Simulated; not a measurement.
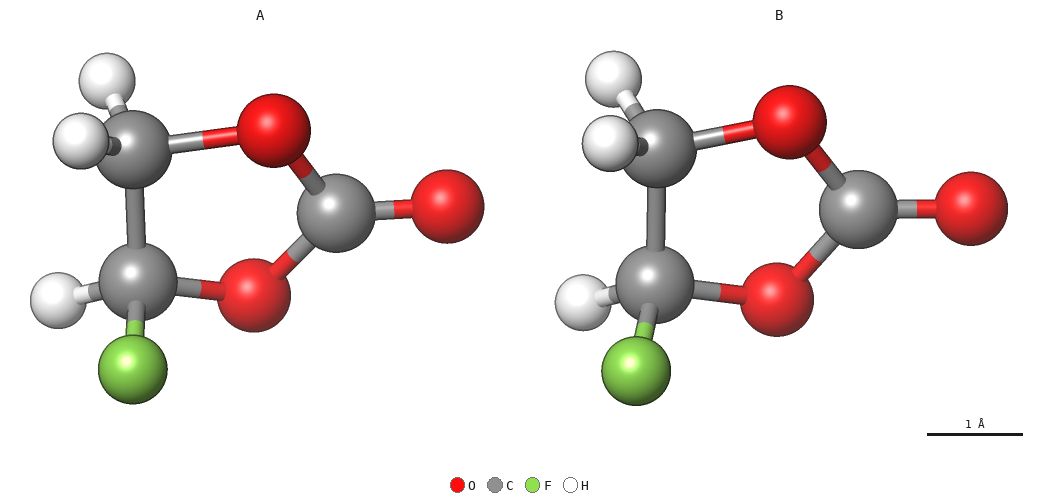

Two geometries of C3H3FO3 (coarse preliminary run), drawn at one scale. One is the start of a relaxation, the other its converged end. The picture is a ball-and-stick view, seen at a tilt.

Method: RKS PBE-D4/def2-SVP. (force threshold 0.03 eV/Å; at most 200 steps)

Which of the two is the end point?

Structure B is the relaxed one. The start comes from a force field. The F atom moves most after the best rigid fit: 0.17 Å. Largest moves by element: F 0.17 Å, H 0.15 Å, O 0.13 Å, C 0.07 Å. Near-neighbour distances that change, for instance: C–O 1.520 → 1.427 Å, C–H 1.026 → 1.111 Å, C–C 1.494 → 1.535 Å, C–H 1.076 → 1.109 Å. Bond angles that change, for instance: O–C–C 98.6° → 103.5°, O–C–H 114.1° → 109.3°, O–C–O 121.3° → 126.0°. The energy falls by 0.434 eV in 7 geometry steps. Largest force component: 4 eV/Å at the start, 0.021 eV/Å at the end.

The run behind this (10 atoms in its input) took 11 s (wall time) on 4 threads of Arm Neoverse V1. The command was `dft run in.yaml --threads 4 --pin off --events-out ev --progress --plain --max-ram 10444MiB`. The host was shared, and the program was a development build.
